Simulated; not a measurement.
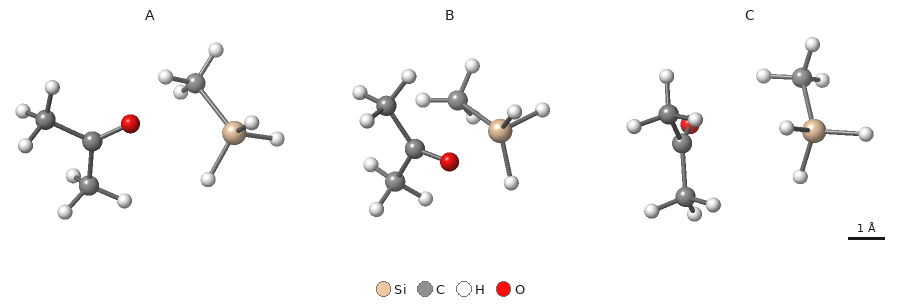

3 geometries from one relaxation of C4H12OSi (started from a transition state, displaced along its imaginary mode), in shuffled order. A ball-and-stick model, seen at a tilt.

Computed with RKS PBE0-D4/def2-TZVP. (force threshold 0.005 eV/Å; at most 200 steps)

### Put them in the order of the run, from the start to the converged end.

B, A, C. They are steps 0, 36, 104, at +203.7 kJ/mol, +3.95 kJ/mol relative to the last. The largest move after the best rigid fit is that of the O atom, 3.00 Å. Largest moves by element: O 3.00 Å, H 2.27 Å, C 1.43 Å, Si 0.53 Å. Some distances before and after: O–Si 2.076 → 3.518 Å, C–Si 2.507 → 3.714 Å, C–H 0.972 → 1.092 Å, H–Si 1.545 → 1.490 Å. Among the angles between lasting bonds that change: Si–C–H 134.9° → 109.8°, C–Si–H 90.0° → 111.2°, Si–C–H 93.2° → 110.7°. Among other motions, groups turn about C–C by about 35°, C–C by about 35°. The energy falls by 203.7 kJ/mol in 92 accepted moves (104 points after the start). The largest force component goes from 4.6 to 0.0035 eV/Å. The line search rejected the trial steps at points 10, 25, 34, 35, 41, 55, 57, 64 and more of the run, counted from 0. The forces were under the threshold at step 50 (counted from 0), but the run went on from there. The run took about 130 s of wall time on a shared GPU.

Hardware: one NVIDIA H100 GPU, with 4 threads of AMD EPYC 7R13. The host and GPU were shared, and the program was a development build.
